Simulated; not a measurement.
# Ga2BSb3: the cost of one run

Computed with an electronic-structure code (DFT PBE, scalar-relativistic, plane waves, PAW, unless a step's input says otherwise).

### 1 Starting point

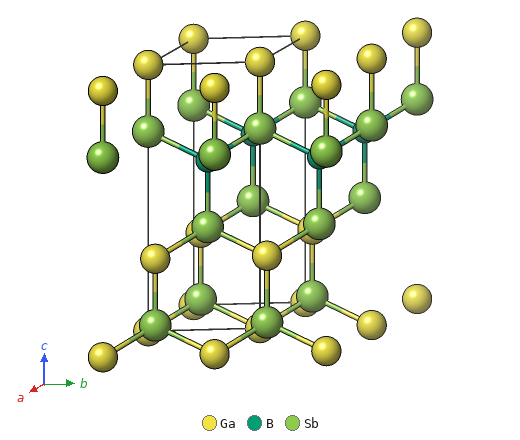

The starting structure, seen slightly off an axis (gallium yellow, boron teal, antimony green). 2×2×1 cells are drawn. Atoms on the faces are drawn again on the opposite ones.

As a file:

```
Ga B Sb
1.0
     3.99349    0.00000    0.00000
    -1.99675    3.45847    0.00000
     0.00000    0.00000    9.78202
Ga B Sb
2 1 3
Direct
  0.00000 0.00000 0.00000
  0.66667 0.33333 0.33333
  0.33333 0.66667 0.66667
  0.00000 0.00000 0.75000
  0.33333 0.66667 0.41667
  0.66667 0.33333 0.08333
```

The start is an ordering of an alloy on its end members' structure types: elements ordered on the sites of the GaSb type, B/Ga on Ga (P3m1, No. 156).

### 2 A first look at the guess

Contents of input.yaml:

```yaml
crystal:
  lattice:
    - [3.99349452, 0.0, 0.0]
    - [-1.99674726, 3.4584677, 0.0]
    - [0.0, 0.0, 9.78202386]
  atoms:
    - { symbol: Ga, position: [0.0, 0.0, 0.0] }
    - { symbol: Ga, position: [0.66666667, 0.33333333, 0.33333333] }
    - { symbol: B, position: [0.33333333, 0.66666667, 0.66666667] }
    - { symbol: Sb, position: [0.0, 0.0, 0.75] }
    - { symbol: Sb, position: [0.33333333, 0.66666667, 0.41666667] }
    - { symbol: Sb, position: [0.66666667, 0.33333333, 0.08333333] }
basis:
  ecutwfc: 420
kpoints:
  mp_grid: { grid: [6, 6, 2] }
hamiltonian:
  xc: pbe
scf:
  occupations: { method: gaussian, width: 0.1 }
  lower_state_search: "off"
output:
  forces: true
  stress: true
  eigenvalues: true
```

The run is started by

```console
> dft run input.yaml --threads 1 --pin off --max-ram 2560MiB --backend cpu --events-out ev --progress --plain --runs-dir out
```

Q: Estimate wall time and peak memory on 1 thread of Intel Xeon Platinum 8259CL at 2.50GHz (Skylake/Cascade Lake), shared host.

About 7.2 s, with a peak of 0.44 GiB.
